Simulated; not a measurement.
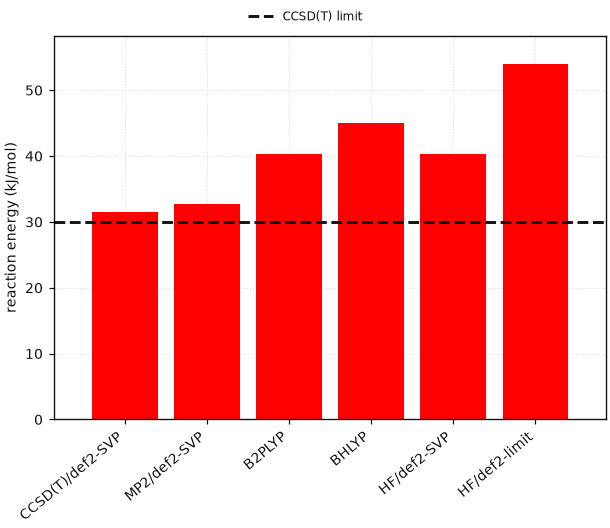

Electronic reaction energy of PH₃O₂ (OPO) + SiH₄ ([SiH4]) → SiPH₅O (OP[SiH3]) + H₂O (O) (SMILES in brackets) at several levels (functionals in def2-TZVPP unless a basis is named), isolated molecules at PBE0-D4 triple-zeta geometries, minima by their frequencies, no zero-point or thermal terms. The line is frozen-core CCSD(T) at the basis limit (MP2 extrapolated from triple and quadruple zeta, plus CCSD(T) less MP2 in a smaller set). B2PLYP holds a correlation term that converges slowly with the basis, so part of the distance to the limit is basis error. No dispersion term is added to B2PLYP. The distance of CCSD(T)/def2-SVP, MP2/def2-SVP and HF/def2-SVP to the limit includes basis error. The limit lies 5.0 kJ/mol from CCSD(T)/def2-TZVPP, so the line itself is uncertain by a part of that.

### What range do the values span, the line included?

From 30.0 kJ/mol (CCSD(T) limit) to 53.9 kJ/mol (HF/def2-limit).

### Give the values.

```csv
level,kJ/mol,less CCSD(T) limit
CCSD(T)/def2-SVP,31.5,1.5
MP2/def2-SVP,32.7,2.8
B2PLYP,40.3,10.3
BHLYP,45.1,15.1
HF/def2-SVP,40.4,10.4
HF/def2-limit,53.9,24.0
CCSD(T) limit,30.0,0.0
```
